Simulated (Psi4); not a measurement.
# Al$_{2}$H$_{4}$F$_{2}$: single-point calculation

Al$_{2}$H$_{4}$F$_{2}$, computed with MP2/def2-QZVPP, RHF (Psi4 1.11).

The geometry was optimised with PBE0/def2-TZVP.

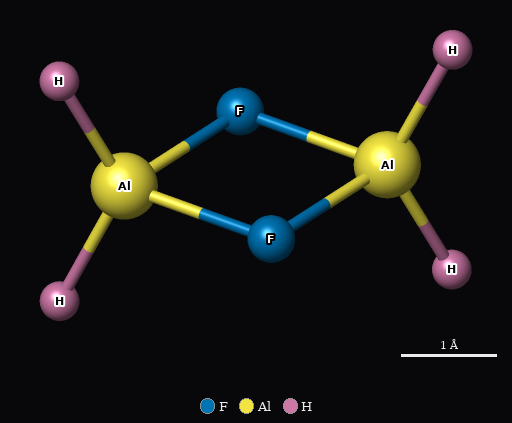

**Figure 1.** The structure (ball-and-stick view, seen at an oblique angle). Sticks mark near contacts.

The input (al2f2h4.py)
```python
import psi4

psi4.set_memory('3300 MB')
psi4.set_num_threads(2)
psi4.core.set_output_file('al2f2h4.out', False)

with open('al2f2h4.xyz') as f:
    atoms = ''.join(f.readlines()[2:])
mol = psi4.geometry('0 1\n' + atoms + 'symmetry c1')

psi4.set_options({
    'reference': 'rhf',
    'scf_type': 'df',
    'num_frozen_docc': 12,
})

result = psi4.energy("mp2/def2-QZVPP")
print(f'mp2/def2-QZVPP energy: {result:.10f} Eh')
```

File al2f2h4.xyz
```
8
Al2F2H4
F     -0.726410     0.046894     0.906869
Al     0.111240     1.384147    -0.017375
F      0.705677    -0.063595    -0.963905
Al    -0.134594    -1.401007    -0.041663
H     -0.945779     2.173737    -0.873023
H      1.286853     1.969355     0.847561
H      0.920463    -2.193613     0.813478
H     -1.311793    -1.979281    -0.909036
```

Command:
```bash
python al2f2h4.py
```

Log
```
=> Loading Basis Set <=

    Name: DEF2-QZVPP
    Role: ORBITAL
    Keyword: BASIS

         ---------------------------------------------------------
                                   SCF
                              RHF Reference
                        2 Threads,   3147 MiB Core
         ---------------------------------------------------------

  ==> Geometry <==

    Molecular point group: c1
    Full point group: C1

    Geometry (in Angstrom), charge = 0, multiplicity = 1:

       Center              X                  Y                   Z               Mass
    ------------   -----------------  -----------------  -----------------  -----------------
         F           -0.715214492672     0.055251395368     0.936022677218    18.998403162730
         AL           0.122435507328     1.392504395368     0.011778677218    26.981538530000
         F            0.716872507328    -0.055237604632    -0.934751322782    18.998403162730
         AL          -0.123398492672    -1.392649604632    -0.012509322782    26.981538530000
         H           -0.934583492672     2.182094395368    -0.843869322782     1.007825032230
         H            1.298048507328     1.977712395368     0.876714677218     1.007825032230
         H            0.931658507328    -2.185255604632     0.842631677218     1.007825032230
         H           -1.300597492672    -1.970923604632    -0.879882322782     1.007825032230

  Running in c1 symmetry.

  Rotational constants: A =      0.27682  B =      0.12860  C =      0.09585 [cm^-1]
  Rotational constants: A =   8298.93493  B =   3855.29856  C =   2873.49975 [MHz]
  Nuclear repulsion =  224.906953930503363

  Charge       = 0
  Multiplicity = 1
  Electrons    = 48
  Nalpha       = 24
  Nbeta        = 24

  ==> Algorithm <==

  SCF Algorithm Type is DF.
  DIIS enabled.
  MOM disabled.
  Fractional occupation disabled.
  Guess Type is SAD.
  Energy threshold   = 1.00e-08
  Density threshold  = 1.00e-08
  Integral threshold = 1.00e-12

  ==> Primary Basis <==

  Basis Set: DEF2-QZVPP
    Blend: DEF2-QZVPP
    Number of shells: 118
    Number of basis functions: 374
    Number of Cartesian functions: 456
    Spherical Harmonics?: true
    Max angular momentum: 4

   => Loading Basis Set <=

    Name: (DEF2-QZVPP AUX)
    Role: JKFIT
    Keyword: DF_BASIS_SCF

  ==> Integral Setup <==

  DFHelper Memory: AOs need 0.497 GiB; user supplied 2.305 GiB.
  SCF_SUBTYPE=INCORE selected. In-core MEM_DF algorithm will be used.
  Using in-core AOs.

  ==> MemDFJK: Density-Fitted J/K Matrices <==

    J tasked:                   Yes
    K tasked:                   Yes
    wK tasked:                   No
    Memory [MiB]:              2360
    Algorithm:                 Core
    Schwarz Cutoff:           1E-12
    Mask sparsity (%):       7.4523
    Fitting Condition:        1E-10

   => Auxiliary Basis Set <=

  Basis Set: (DEF2-QZVPP AUX)
    Blend: DEF2-UNIVERSAL-JKFIT
    Number of shells: 150
    Number of basis functions: 482
    Number of Cartesian functions: 576
    Spherical Harmonics?: true
    Max angular momentum: 4

  Minimum eigenvalue in the overlap matrix is 1.2122923601E-04.
  Reciprocal condition number of the overlap matrix is 1.5149386960E-05.
    Using symmetric orthogonalization.

  ==> Pre-Iterations <==

  SCF Guess: Superposition of Atomic Densities via on-the-fly atomic UHF (no occupation information).

   -------------------------
    Irrep   Nso     Nmo
   -------------------------
     A        374     374
   -------------------------
    Total     374     374
   -------------------------

  ==> Iterations <==

                           Total Energy        Delta E     RMS |[F,P]|

   @DF-RHF iter SAD:  -684.06919994255384   -6.84069e+02   0.00000e+00
   @DF-RHF iter   1:  -685.30058304654744   -1.23138e+00   1.18325e-03 ADIIS/DIIS
   @DF-RHF iter   2:  -685.34722789503599   -4.66448e-02   7.39671e-04 ADIIS/DIIS
   @DF-RHF iter   3:  -685.36594871374734   -1.87208e-02   6.33632e-05 DIIS
   @DF-RHF iter   4:  -685.36637121712681   -4.22503e-04   1.35909e-05 DIIS
   @DF-RHF iter   5:  -685.36638748827647   -1.62711e-05   2.08531e-06 DIIS
   @DF-RHF iter   6:  -685.36638794182613   -4.53550e-07   2.70003e-07 DIIS
   @DF-RHF iter   7:  -685.36638795207853   -1.02524e-08   4.88786e-08 DIIS
   @DF-RHF iter   8:  -685.36638795234228   -2.63753e-10   1.22264e-08 DIIS
   @DF-RHF iter   9:  -685.36638795236263   -2.03499e-11   2.93638e-09 DIIS
  Energy and wave function converged.

  ==> Post-Iterations <==

    Orbital Energies [Eh]
    ---------------------

    Doubly Occupied:

       1A    -58.503398     2A    -58.503280     3A    -26.329481
       4A    -26.329467     5A     -4.913334     6A     -4.913214
       7A     -3.229023     8A     -3.228892     9A     -3.228838
      10A     -3.228330    11A     -3.226651    12A     -3.226536
      13A     -1.638754    14A     -1.612595    15A     -0.785746
      16A     -0.776288    17A     -0.741816    18A     -0.724239
      19A     -0.694739    20A     -0.679636    21A     -0.529592
      22A     -0.508170    23A     -0.441769    24A     -0.437598

    Virtual:

      25A      0.049992    26A      0.064424    27A      0.076037
      28A      0.076321    29A      0.091727    30A      0.112896
      31A      0.116755    32A      0.151101    33A      0.161740
      34A      0.173173    35A      0.198242    36A      0.203118
      37A      0.207854    38A      0.210917    39A      0.214775
      40A      0.230746    41A      0.231913    42A      0.281998
      43A      0.285867    44A      0.289382    45A      0.292123
      46A      0.314956    47A      0.322794    48A      0.348264
      49A      0.349078    50A      0.393348    51A      0.403908
      52A      0.411534    53A      0.446056    54A      0.483284
      55A      0.496796    56A      0.499928    57A      0.539724
      58A      0.547277    59A      0.551016    60A      0.576083
      61A      0.580400    62A      0.581633    63A      0.587558
      64A      0.600732    65A      0.613787    66A      0.621308
      67A      0.632907    68A      0.633771    69A      0.664367
      70A      0.677788    71A      0.682414    72A      0.704755
      73A      0.704910    74A      0.710706    75A      0.718315
      76A      0.721350    77A      0.729405    78A      0.747641
      79A      0.757707    80A      0.781925    81A      0.788395
      82A      0.823074    83A      0.828374    84A      0.849262
      85A      0.864934    86A      0.881987    87A      0.887087
      88A      0.890561    89A      0.929642    90A      0.960471
      91A      0.982392    92A      1.011397    93A      1.027557
      94A      1.112561    95A      1.122293    96A      1.135992
      97A      1.156281    98A      1.167729    99A      1.231690
     100A      1.255199   101A      1.289735   102A      1.314218
     103A      1.318976   104A      1.325207   105A      1.356257
     106A      1.370463   107A      1.375668   108A      1.402181
     109A      1.462444   110A      1.475973   111A      1.491323
     112A      1.501888   113A      1.518357   114A      1.546971
     115A      1.569503   116A      1.587735   117A      1.589457
     118A      1.606598   119A      1.610033   120A      1.624005
     121A      1.626061   122A      1.633404   123A      1.655155
     124A      1.679228   125A      1.683404   126A      1.737089
     127A      1.748897   128A      1.752074   129A      1.788365
     130A      1.802769   131A      1.823284   132A      1.828702
     133A      1.831471   134A      1.870702   135A      1.879522
     136A      1.883193   137A      1.883650   138A      1.891416
     139A      1.900977   140A      1.958085   141A      1.984316
     142A      1.987953   143A      1.994831   144A      2.085501
     145A      2.099279   146A      2.107508   147A      2.114342
     148A      2.122087   149A      2.128550   150A      2.155915
     151A      2.186941   152A      2.203573   153A      2.225845
     154A      2.264873   155A      2.319217   156A      2.375258
     157A      2.401001   158A      2.456104   159A      2.460831
     160A      2.479788   161A      2.494298   162A      2.505052
     163A      2.541171   164A      2.552704   165A      2.575455
     166A      2.604818   167A      2.605074   168A      2.625857
     169A      2.660487   170A      2.689485   171A      2.705604
     172A      2.722457   173A      2.784190   174A      2.842373
     175A      2.870965   176A      2.875122   177A      2.893288
     178A      2.912763   179A      2.946220   180A      2.956463
     181A      2.957798   182A      2.962002   183A      2.977342
     184A      2.984449   185A      3.003036   186A      3.034176
     187A      3.055810   188A      3.166094   189A      3.207796
     190A      3.230409   191A      3.251678   192A      3.289524
     193A      3.318753   194A      3.330618   195A      3.353104
     196A      3.392317   197A      3.400675   198A      3.457210
     199A      3.495556   200A      3.508699   201A      3.525851
     202A      3.550352   203A      3.560856   204A      3.599445
     205A      3.678594   206A      3.912623   207A      4.268168
     208A      4.399343   209A      4.458493   210A      4.549948
     211A      4.592259   212A      4.617473   213A      4.689693
     214A      4.707018   215A      4.728628   216A      4.747370
     217A      4.754413   218A      4.790895   219A      4.875287
     220A      4.904102   221A      4.928462   222A      4.939229
     223A      4.979082   224A      5.057711   225A      5.061478
     226A      5.095351   227A      5.145171   228A      5.189258
     229A      5.225365   230A      5.248367   231A      5.421764
     232A      5.466862   233A      5.575322   234A      5.667106
     235A      5.830820   236A      5.956522   237A      5.958861
     238A      5.963819   239A      6.016038   240A      6.107943
     241A      6.183227   242A      6.192192   243A      6.192718
     244A      6.197887   245A      6.202703   246A      6.203181
     247A      6.206046   248A      6.242997   249A      6.281354
     250A      6.297730   251A      6.316363   252A      6.348976
     253A      6.380001   254A      6.399472   255A      6.400322
     256A      6.432551   257A      6.442308   258A      6.452351
     259A      6.471562   260A      6.479836   261A      6.519687
     262A      6.535490   263A      6.565739   264A      6.589418
     265A      6.642813   266A      6.728019   267A      6.753150
     268A      6.762883   269A      6.764313   270A      6.786428
     271A      6.807445   272A      6.818085   273A      6.826142
     274A      6.826171   275A      6.836604   276A      6.864992
     277A      7.034408   278A      7.131327   279A      7.668079
     280A      7.815220   281A      7.901381   282A      7.963861
     283A      8.219583   284A      8.223487   285A      8.233894
     286A      8.240778   287A      8.288720   288A      8.327145
     289A      8.408676   290A      8.414098   291A      8.440264
     292A      8.465691   293A      8.472579   294A      8.496356
     295A      8.496838   296A      8.498656   297A      8.527217
     298A      8.532954   299A      8.591355   300A      8.607759
     301A      8.673563   302A      8.764891   303A      8.911107
     304A      8.952505   305A      8.959494   306A      8.959964
     307A      8.984271   308A      8.987524   309A      9.077657
     310A      9.128271   311A      9.143573   312A      9.236513
     313A      9.238540   314A      9.308614   315A      9.322103
     316A      9.367116   317A      9.461083   318A      9.641185
     319A      9.670718   320A      9.946915   321A     11.940655
     322A     11.942152   323A     11.944346   324A     11.951699
     325A     11.971850   326A     11.979558   327A     11.983700
     328A     11.988929   329A     11.998585   330A     11.999586
     331A     12.000947   332A     12.003688   333A     12.006089
     334A     12.031723   335A     12.033431   336A     12.049182
     337A     12.070755   338A     12.112425   339A     13.862862
     340A     13.873283   341A     15.278713   342A     15.291417
     343A     15.474109   344A     15.482737   345A     15.509817
     346A     15.514810   347A     15.515258   348A     15.521105
     349A     15.538839   350A     15.555593   351A     15.634654
     352A     15.636975   353A     15.686926   354A     15.781447
     355A     16.115758   356A     16.198186   357A     16.833930
     358A     16.909177   359A     16.917116   360A     16.931562
     361A     16.964730   362A     17.019558   363A     17.089509
     364A     17.208250   365A     17.404803   366A     17.429314
     367A     47.662776   368A     47.677233   369A     55.620688
     370A     55.699209   371A    258.434203   372A    258.456471
     373A    288.866440   374A    288.953713

    Final Occupation by Irrep:
              A
    DOCC [    24 ]
    NA   [    24 ]
    NB   [    24 ]

  @DF-RHF Final Energy:  -685.36638795236263

   => Energetics <=

    Nuclear Repulsion Energy =            224.9069539305033629
    One-Electron Energy =               -1403.6839139506146239
    Two-Electron Energy =                 493.4105720677487170
    Total Energy =                       -685.3663879523626292

Computation Completed

Properties will be evaluated at   0.000000,   0.000000,   0.000000 [a0]

Properties computed using the SCF density matrix

 Multipole Moments:

 ------------------------------------------------------------------------------------
     Multipole            Electronic (a.u.)      Nuclear  (a.u.)        Total (a.u.)
 ------------------------------------------------------------------------------------

 L = 1.  Multiply by 2.5417464519 to convert [e a0] to [Debye]
 Dipole X            :          0.0066620           -0.0058027            0.0008593
 Dipole Y            :         -0.0072832            0.0035224           -0.0037608
 Dipole Z            :          0.0055223           -0.0046515            0.0008708
 Magnitude           :                                                    0.0039547

 ------------------------------------------------------------------------------------

	total time  =         12 seconds =       0.20 minutes

  //>>>>>>>>>>>>>>>>>>>>>>>>>>>>>>>>>>>//
  //               DFMP2               //
  //<<<<<<<<<<<<<<<<<<<<<<<<<<<<<<<<<<<//

   => Loading Basis Set <=

    Name: (DEF2-QZVPP AUX)
    Role: RIFIT
    Keyword: DF_BASIS_MP2

	 --------------------------------------------------------
	                          DF-MP2
	      2nd-Order Density-Fitted Moller-Plesset Theory
	              RMP2 Wavefunction,   2 Threads

	 --------------------------------------------------------

   => Auxiliary Basis Set <=

  Basis Set: (DEF2-QZVPP AUX)
    Blend: DEF2-QZVPP-RI
    Number of shells: 212
    Number of basis functions: 840
    Number of Cartesian functions: 1110
    Spherical Harmonics?: true
    Max angular momentum: 5

	 --------------------------------------------------------
	                 NBF =   374, NAUX =   840
	 --------------------------------------------------------
	   CLASS    FOCC     OCC    AOCC    AVIR     VIR    FVIR
	   PAIRS      12      24      12     350     350       0
	 --------------------------------------------------------

	-----------------------------------------------------------
	 ==================> DF-MP2 Energies <====================
	-----------------------------------------------------------
	 Reference Energy          =    -685.3663879523626292 [Eh]
	 Singles Energy            =      -0.0000000000000000 [Eh]
	 Same-Spin Energy          =      -0.1632913631998853 [Eh]
	 Opposite-Spin Energy      =      -0.5792397751200689 [Eh]
	 Correlation Energy        =      -0.7425311383199542 [Eh]
	 Total Energy              =    -686.1089190906825479 [Eh]
	-----------------------------------------------------------
	 ================> DF-SCS-MP2 Energies <==================
	-----------------------------------------------------------
	 SCS Same-Spin Scale       =       0.3333333333333333 [-]
	 SCS Opposite-Spin Scale   =       1.2000000000000000 [-]
	 SCS Same-Spin Energy      =      -0.0544304543999618 [Eh]
	 SCS Opposite-Spin Energy  =      -0.6950877301440826 [Eh]
	 SCS Correlation Energy    =      -0.7495181845440444 [Eh]
	 SCS Total Energy          =    -686.1159061369066876 [Eh]
	-----------------------------------------------------------

	total time  =          5 seconds =       0.08 minutes
```

Standard output
```
mp2/def2-QZVPP energy: -686.1089190907 Eh
```

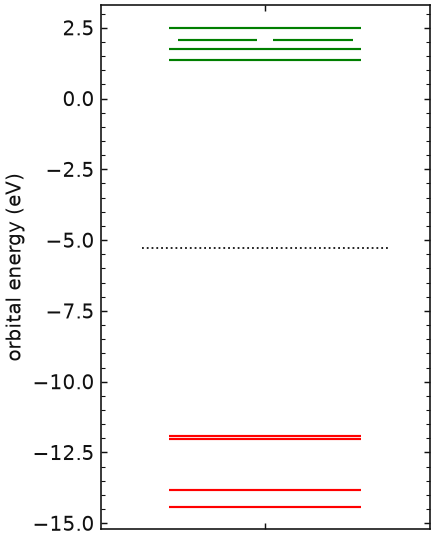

**Figure 2.** Orbital energies near the frontier (SCF reference); the dotted line parts filled from empty levels, and levels within 0.02 eV of each other stand side by side. Highest filled −11.91 eV, lowest empty 1.36 eV, 13.27 eV apart.

Key numbers

| quantity | value |
| --- | --- |
| outcome | converged |
| total energy | −686.108919 hartree |
| SCF energy | −685.366388 hartree |
| MP2 energy | −686.108919 hartree |
| correlation energy | −0.742531 hartree |
| basis functions | 374 |
| HOMO of the SCF reference | −11.91 eV |
| LUMO of the SCF reference | 1.36 eV |
| hardware | 2 threads of Intel Xeon @ 2.50GHz (Skylake/Cascade Lake), 189 GiB of memory available, shared host |
| wall time | 21 s (CPU time 34 s) |
| peak memory | 1.2 GiB |
